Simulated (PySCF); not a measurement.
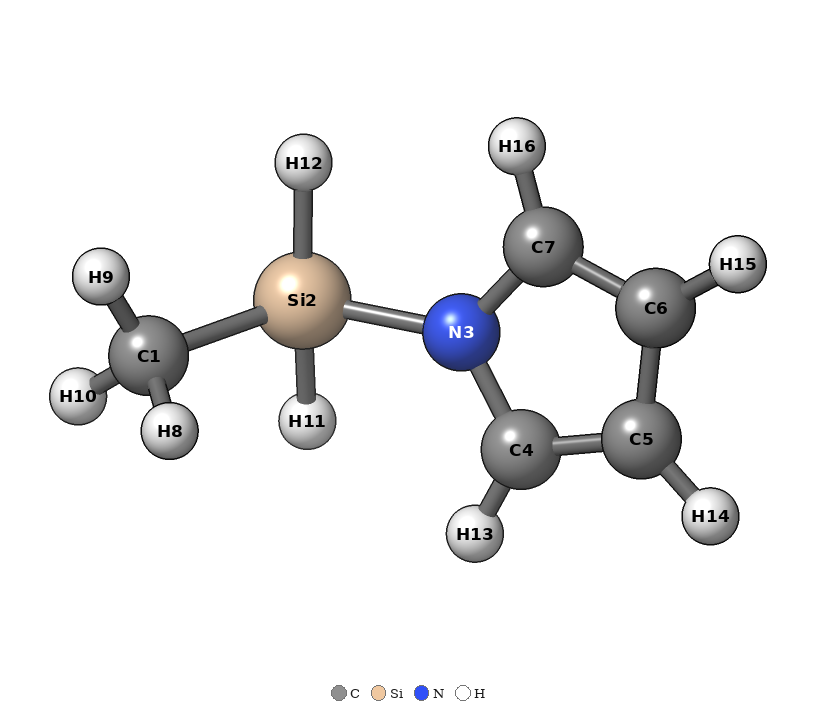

State: charge −1, doublet. Computed geometry: GFN2-xTB optimisation. No frequency run is at hand to confirm it as a minimum. Level of theory: UKS B3LYP, pcH-1 on C H N Si, non-relativistic (PySCF 2.14.0). Fermi-contact and spin-dipolar terms alone, no spin-orbit part.

Which nucleus has the largest dipolar (anisotropic) hyperfine coupling?

29Si at Si2: principal values −101.6, 44.3, 57.3 MHz.

List the isotropic and dipolar parts for the nuclei with the largest dipolar parts, one of each equivalent set.

| atom | isotope | a_iso (MHz) | dipolar part (MHz) |
| --- | --- | --- | --- |
| Si2 | 29Si | −341.8 | −101.6, 44.3, 57.3 |
| H11 | 1H | 167.1 | −7.4, −2.3, 9.7 |
| H12 | 1H | 183.1 | −7.8, −1.6, 9.4 |
| C7 | 13C | 5.4 | −3.1, −2.2, 5.3 |
| H10 | 1H | 16.6 | −3.0, −1.4, 4.4 |
| H13 | 1H | −0.9 | −3.7, 0.8, 2.9 |
| H9 | 1H | 1.8 | −2.3, −1.3, 3.6 |
| C4 | 13C | 11.9 | −2.3, −1.2, 3.5 |

The geometry is semi-empirical. Around Si such bond lengths and angles can be off by a tenth of an ångström or more and by several degrees, and values that hang on the shape move with them.

The PySCF run behind this (16 atoms in its input) took 61 s on one thread of Arm Neoverse V2, with a peak memory of 0.97 GiB. The host was shared with other jobs.
